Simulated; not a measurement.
# A Ga vacancy in zincblende GaN, 63 atoms, charge −3

How high is the barrier for this jump? The start is relaxed, a band joins it to the far end, and PBEsol and HSE06 are the levels used.

Program: an electronic-structure code, PAW, plane waves. These are calculated values, not measurements.

## Step 1: The starting cell

63 atoms (31 Ga, 32 N); a = 8.996 Å, b = 8.996 Å, c = 8.996 Å, α = 90.00°, β = 90.00°, γ = 90.00°. All atoms were shaken off their sites by about 0.02 Å along each axis. Defect site 1: (0.500, 0.500, 0.500).

Plan of the steps: (2) PBEsol relaxation at the single k point (¼, ¼, ¼), on 1 × NVIDIA GB200 with 8 threads of Arm Neoverse-V2; (3) HSE06 single point at the single k point (¼, ¼, ¼), on 1 × NVIDIA GB200 with 8 threads of Arm Neoverse-V2; (4) PBEsol band at the single k point (¼, ¼, ¼), on 1 × NVIDIA GB200 with 8 threads of Arm Neoverse-V2; (5) HSE06 single point at the single k point (¼, ¼, ¼), on 1 × NVIDIA GB200 with 8 threads of Arm Neoverse-V2.

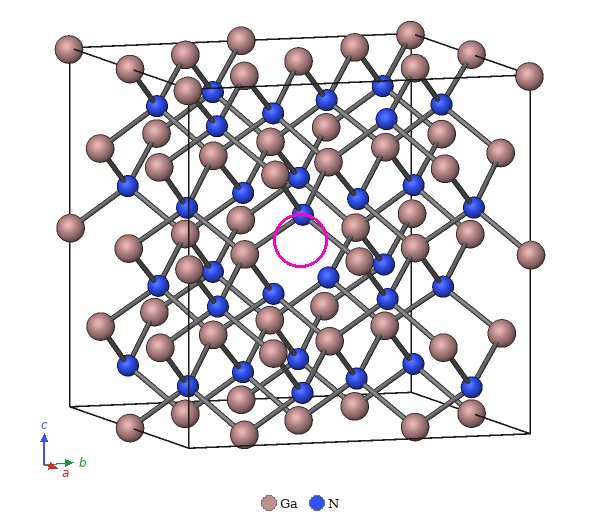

Start, viewed slightly off an axis; gallium pink, nitrogen blue. Rings mark the defect. Atoms on faces are repeated.

## Step 2: PBEsol relaxation in the fixed cell

The input, in.yaml:

```yaml
crystal:
  lattice:
    - [8.996242, 0.000000, 0.000000]
    - [0.000000, 8.996242, 0.000000]
    - [0.000000, 0.000000, 8.996242]
  atoms:
    - { symbol: Ga, position: [0.998605, 0.997789, 0.995264] }
    - { symbol: Ga, position: [0.001176, 0.001492, 0.497588] }
    - { symbol: Ga, position: [0.004696, 0.499861, 0.000101] }
    - { symbol: Ga, position: [0.001699, 0.499676, 0.500233] }
    - { symbol: Ga, position: [0.500953, 0.001558, 0.998608] }
    - { symbol: Ga, position: [0.499951, 0.998111, 0.498562] }
    - { symbol: Ga, position: [0.499341, 0.495530, 0.999828] }
    - { symbol: Ga, position: [0.250364, 0.250823, 0.999003] }
    - { symbol: Ga, position: [0.250416, 0.250728, 0.500122] }
    - { symbol: Ga, position: [0.246507, 0.748101, 0.999522] }
    - { symbol: Ga, position: [0.246299, 0.750733, 0.497333] }
    - { symbol: Ga, position: [0.749729, 0.249651, 0.998136] }
    - { symbol: Ga, position: [0.749134, 0.251057, 0.500777] }
    - { symbol: Ga, position: [0.754597, 0.747875, 0.000513] }
    - { symbol: Ga, position: [0.750499, 0.749490, 0.498652] }
    - { symbol: Ga, position: [0.245528, 0.004469, 0.251688] }
    - { symbol: Ga, position: [0.246663, 0.002641, 0.747912] }
    - { symbol: Ga, position: [0.252529, 0.497374, 0.250417] }
    - { symbol: Ga, position: [0.251463, 0.499830, 0.746793] }
    - { symbol: Ga, position: [0.750305, 0.003302, 0.250659] }
    - { symbol: Ga, position: [0.746635, 0.001267, 0.752985] }
    - { symbol: Ga, position: [0.747369, 0.500361, 0.248762] }
    - { symbol: Ga, position: [0.751050, 0.495596, 0.748329] }
    - { symbol: Ga, position: [0.000639, 0.247247, 0.253861] }
    - { symbol: Ga, position: [0.999874, 0.253632, 0.751051] }
    - { symbol: Ga, position: [0.002350, 0.744650, 0.250491] }
    - { symbol: Ga, position: [0.002227, 0.749476, 0.748638] }
    - { symbol: Ga, position: [0.499250, 0.245576, 0.248022] }
    - { symbol: Ga, position: [0.497607, 0.246776, 0.746682] }
    - { symbol: Ga, position: [0.498172, 0.748331, 0.252928] }
    - { symbol: Ga, position: [0.495288, 0.751361, 0.750200] }
    - { symbol: N, position: [0.125729, 0.126159, 0.124267] }
    - { symbol: N, position: [0.124564, 0.125995, 0.624034] }
    - { symbol: N, position: [0.125133, 0.624753, 0.121995] }
    - { symbol: N, position: [0.128906, 0.625797, 0.627522] }
    - { symbol: N, position: [0.627931, 0.127011, 0.124860] }
    - { symbol: N, position: [0.626449, 0.125086, 0.621748] }
    - { symbol: N, position: [0.623171, 0.622666, 0.125541] }
    - { symbol: N, position: [0.622850, 0.627172, 0.625606] }
    - { symbol: N, position: [0.370049, 0.377900, 0.123982] }
    - { symbol: N, position: [0.375900, 0.376360, 0.623985] }
    - { symbol: N, position: [0.373692, 0.875609, 0.127401] }
    - { symbol: N, position: [0.375299, 0.875870, 0.625520] }
    - { symbol: N, position: [0.874365, 0.376315, 0.124464] }
    - { symbol: N, position: [0.874796, 0.377374, 0.620719] }
    - { symbol: N, position: [0.871229, 0.873095, 0.119881] }
    - { symbol: N, position: [0.876407, 0.877811, 0.620788] }
    - { symbol: N, position: [0.380369, 0.126491, 0.375774] }
    - { symbol: N, position: [0.374517, 0.124600, 0.875836] }
    - { symbol: N, position: [0.373246, 0.627151, 0.378079] }
    - { symbol: N, position: [0.372006, 0.622421, 0.872279] }
    - { symbol: N, position: [0.874157, 0.128901, 0.374797] }
    - { symbol: N, position: [0.875475, 0.125602, 0.877599] }
    - { symbol: N, position: [0.875472, 0.625588, 0.375988] }
    - { symbol: N, position: [0.876311, 0.622219, 0.877459] }
    - { symbol: N, position: [0.125690, 0.374878, 0.375312] }
    - { symbol: N, position: [0.123840, 0.375496, 0.875816] }
    - { symbol: N, position: [0.124713, 0.876358, 0.375590] }
    - { symbol: N, position: [0.126592, 0.871973, 0.872948] }
    - { symbol: N, position: [0.624119, 0.378897, 0.371426] }
    - { symbol: N, position: [0.622944, 0.378218, 0.874276] }
    - { symbol: N, position: [0.626698, 0.874651, 0.371704] }
    - { symbol: N, position: [0.623019, 0.871175, 0.878746] }
  symmetry: { detect: false }
kpoints:
  mp_grid: { grid: [1, 1, 1], shift: [0.25, 0.25, 0.25] }
hamiltonian:
  xc: pbesol
total_charge: -3
scf:
  occupations: { method: fermi_dirac, width: 0.01 }
relax:
  f_tol: 0.03
  max_steps: 80
  escape_saddle: false
  adjacent_minimum: "off"
output:
  forces: true
  eigenvalues: true
  populations: true
  charged_corrections: { epsilon: 9.7 }
```

Command:

```bash
> dft run in.yaml --threads 8 --pin off --max-ram 118750MiB --runs-dir r --events-out ev --progress --plain --backend cuda --devices 0, --max-vram 170GiB
```

The log of this run was not kept. Its report gave:

| item | value |
| --- | --- |
| plane waves | 14147 |
| k points | 1 |
| bands | 346 |
| electrons | 566 |
| SCF iterations of the last step | 7 |
| free energy (eV) | -128150.5487 |
| E at zero smearing (eV) | -128150.5487 |
| Fermi energy (eV) | 11.098 |
| largest force (eV/Å) | 0.013 on atom 41 |
| monopole term (eV) | 2.107 |

Run time: 3 s. Hardware: 1 × NVIDIA GB200 with 8 threads of Arm Neoverse-V2, shared host; peak host memory 1.8 GiB.

Recorded steps of the relaxation:

| accepted step | energy change (eV) | largest force component (eV/Å) | SCF cycles |
| --- | --- | --- | --- |
| 1 | 0.000 | 2.228 | 8 |
| 2 | -1.549 | 1.145 | 6 |
| 3 | -1.998 | 0.078 | 6 |
| 4 | -2.001 | 0.011 | 7 |

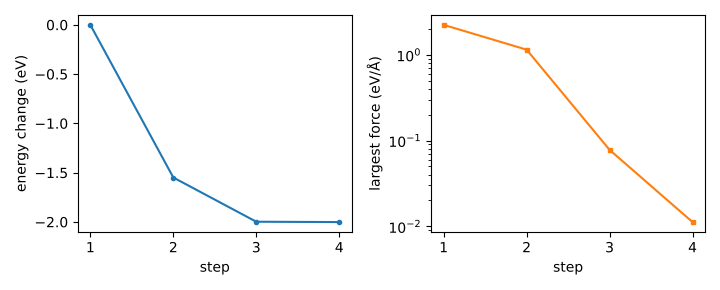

Energy and largest force component along the relaxation.

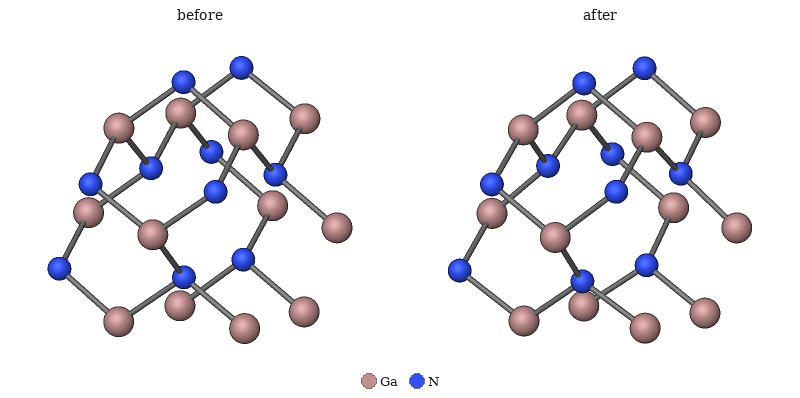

Close-up of the defect before (left) and after (right) the relaxation.

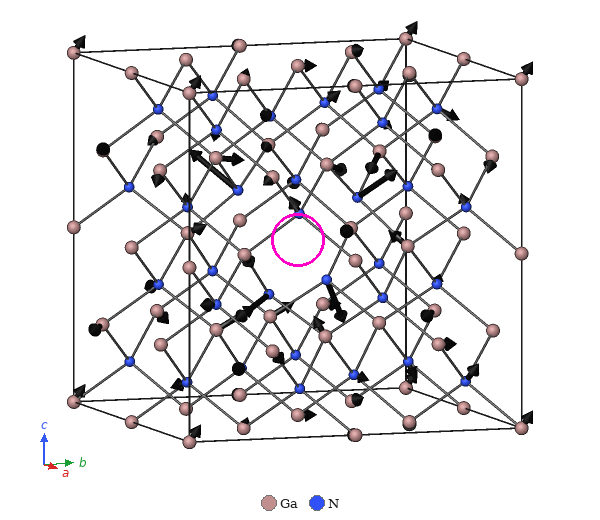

The relaxed cell; black arrows show the larger shifts of the atoms, drawn 12 times longer.

Neighbours of the vacant site, before and after:

| atom | before (Å) | after (Å) | own shift (Å) |
| --- | --- | --- | --- |
| N41 | 1.931 | 2.076 | 0.145 |
| N39 | 1.951 | 2.076 | 0.128 |
| N60 | 1.942 | 2.078 | 0.143 |
| N50 | 1.952 | 2.082 | 0.136 |
| Ga23 | 3.177 | 3.124 | 0.082 |
| Ga31 | 3.191 | 3.125 | 0.090 |
| Ga29 | 3.180 | 3.127 | 0.066 |
| Ga15 | 3.181 | 3.127 | 0.062 |

Top filled level 10.045 eV, lowest empty level 12.145 eV: 2.10 eV apart at the single k point (¼, ¼, ¼).

## Step 3: Single point with HSE06

The input, in.yaml:

```yaml
crystal:
  lattice:
    - [8.996242, 0.000000, 0.000000]
    - [0.000000, 8.996242, 0.000000]
    - [0.000000, 0.000000, 8.996242]
  atoms:
    - { symbol: Ga, position: [0.999772, 0.000021, 0.999468] }
    - { symbol: Ga, position: [0.999726, 0.000028, 0.499582] }
    - { symbol: Ga, position: [0.999725, 0.500166, 0.999485] }
    - { symbol: Ga, position: [0.999848, 0.500063, 0.499529] }
    - { symbol: Ga, position: [0.499874, 0.000059, 0.999475] }
    - { symbol: Ga, position: [0.499834, 0.000089, 0.499531] }
    - { symbol: Ga, position: [0.499791, 0.500075, 0.999576] }
    - { symbol: Ga, position: [0.250347, 0.250658, 0.998598] }
    - { symbol: Ga, position: [0.253915, 0.254170, 0.502235] }
    - { symbol: Ga, position: [0.250281, 0.749616, 0.000600] }
    - { symbol: Ga, position: [0.253801, 0.746177, 0.497017] }
    - { symbol: Ga, position: [0.749323, 0.250538, 0.000568] }
    - { symbol: Ga, position: [0.745859, 0.254095, 0.496942] }
    - { symbol: Ga, position: [0.749204, 0.749492, 0.998415] }
    - { symbol: Ga, position: [0.745666, 0.745882, 0.501909] }
    - { symbol: Ga, position: [0.250401, 0.999200, 0.250103] }
    - { symbol: Ga, position: [0.250274, 0.001101, 0.749030] }
    - { symbol: Ga, position: [0.253924, 0.502846, 0.253633] }
    - { symbol: Ga, position: [0.253813, 0.497482, 0.745602] }
    - { symbol: Ga, position: [0.749338, 0.001150, 0.249990] }
    - { symbol: Ga, position: [0.749212, 0.998887, 0.748927] }
    - { symbol: Ga, position: [0.745897, 0.497554, 0.253559] }
    - { symbol: Ga, position: [0.745622, 0.502355, 0.745386] }
    - { symbol: Ga, position: [0.998907, 0.250675, 0.250068] }
    - { symbol: Ga, position: [0.000837, 0.250511, 0.749025] }
    - { symbol: Ga, position: [0.000880, 0.749631, 0.250025] }
    - { symbol: Ga, position: [0.998658, 0.749431, 0.748964] }
    - { symbol: Ga, position: [0.502546, 0.254228, 0.253646] }
    - { symbol: Ga, position: [0.497226, 0.254062, 0.745582] }
    - { symbol: Ga, position: [0.497261, 0.746173, 0.253570] }
    - { symbol: Ga, position: [0.502142, 0.745883, 0.745409] }
    - { symbol: N, position: [0.124713, 0.125000, 0.124428] }
    - { symbol: N, position: [0.123254, 0.123500, 0.624200] }
    - { symbol: N, position: [0.123225, 0.624827, 0.122960] }
    - { symbol: N, position: [0.124351, 0.625528, 0.625051] }
    - { symbol: N, position: [0.624482, 0.123566, 0.122999] }
    - { symbol: N, position: [0.625347, 0.124591, 0.625014] }
    - { symbol: N, position: [0.625267, 0.625600, 0.124090] }
    - { symbol: N, position: [0.633249, 0.633479, 0.633003] }
    - { symbol: N, position: [0.374257, 0.374604, 0.124068] }
    - { symbol: N, position: [0.366527, 0.366803, 0.633039] }
    - { symbol: N, position: [0.375114, 0.876655, 0.123005] }
    - { symbol: N, position: [0.374191, 0.875639, 0.625020] }
    - { symbol: N, position: [0.876292, 0.375418, 0.123018] }
    - { symbol: N, position: [0.875370, 0.374390, 0.624988] }
    - { symbol: N, position: [0.874744, 0.875032, 0.124362] }
    - { symbol: N, position: [0.876057, 0.876252, 0.624041] }
    - { symbol: N, position: [0.374359, 0.124629, 0.374044] }
    - { symbol: N, position: [0.375069, 0.123543, 0.876062] }
    - { symbol: N, position: [0.366523, 0.633654, 0.366271] }
    - { symbol: N, position: [0.374105, 0.625523, 0.875129] }
    - { symbol: N, position: [0.876363, 0.123597, 0.374810] }
    - { symbol: N, position: [0.874731, 0.124873, 0.874452] }
    - { symbol: N, position: [0.875425, 0.625572, 0.373876] }
    - { symbol: N, position: [0.875945, 0.624546, 0.875757] }
    - { symbol: N, position: [0.124371, 0.374599, 0.374006] }
    - { symbol: N, position: [0.123195, 0.375357, 0.876069] }
    - { symbol: N, position: [0.123314, 0.876660, 0.374837] }
    - { symbol: N, position: [0.124641, 0.874978, 0.874450] }
    - { symbol: N, position: [0.633303, 0.366918, 0.366324] }
    - { symbol: N, position: [0.625230, 0.374381, 0.875137] }
    - { symbol: N, position: [0.625337, 0.875663, 0.373873] }
    - { symbol: N, position: [0.624294, 0.876283, 0.875768] }
  symmetry: { detect: false }
kpoints:
  mp_grid: { grid: [1, 1, 1], shift: [0.25, 0.25, 0.25] }
hamiltonian:
  xc: hse06
total_charge: -3
scf:
  occupations: { method: fermi_dirac, width: 0.01 }
output:
  forces: true
  eigenvalues: true
  populations: true
  charged_corrections: { epsilon: 9.7 }
  eigenstates: { kpoints: [[0.25, 0.25, 0.25]], e_range: [-6.0, 6.0], localisation: true }
```

Command:

```bash
> dft run in.yaml --threads 8 --pin off --max-ram 118750MiB --runs-dir r --events-out ev --progress --plain --backend cuda --devices 0, --max-vram 170GiB
```

The log of this run was not kept. Its report gave:

| item | value |
| --- | --- |
| plane waves | 14147 |
| k points | 1 |
| bands | 346 |
| electrons | 566 |
| SCF iterations | 20 |
| outer exchange loops | 2 |
| free energy (eV) | -129567.8789 |
| E at zero smearing (eV) | -129567.8789 |
| Fermi energy (eV) | 11.036 |
| largest force (eV/Å) | 0.205 on atom 60 |
| monopole term (eV) | 2.107 |

It took 13 s on 1 × NVIDIA GB200 with 8 threads of Arm Neoverse-V2, shared host; peak host memory 3 GiB.

At the single k point (¼, ¼, ¼) the filled levels end at 9.311 eV and the empty ones begin at 12.754 eV, a spacing of 3.44 eV.

The states next to the gap (eigenstates.tsv), from the top filled level:

| level (eV) | spin | filling | atoms sharing it | main element | its share | largest atom |
| --- | --- | --- | --- | --- | --- | --- |
| -0.27 | both | 2.00 | 2.6 | N | 0.87 | N39 (0.61) |
| 0.00 | both | 2.00 | 4.5 | N | 0.89 | N41 (0.38) |
| 0.00 | both | 2.00 | 4.5 | N | 0.89 | N50 (0.42) |
| 3.44 | both | 0.00 | 61.0 | N | 0.57 | – |

The largest force by HSE06 is 0.21 eV/Å, on N60: the geometry is not this level's minimum.

(Part 1 of 2 ends here.)
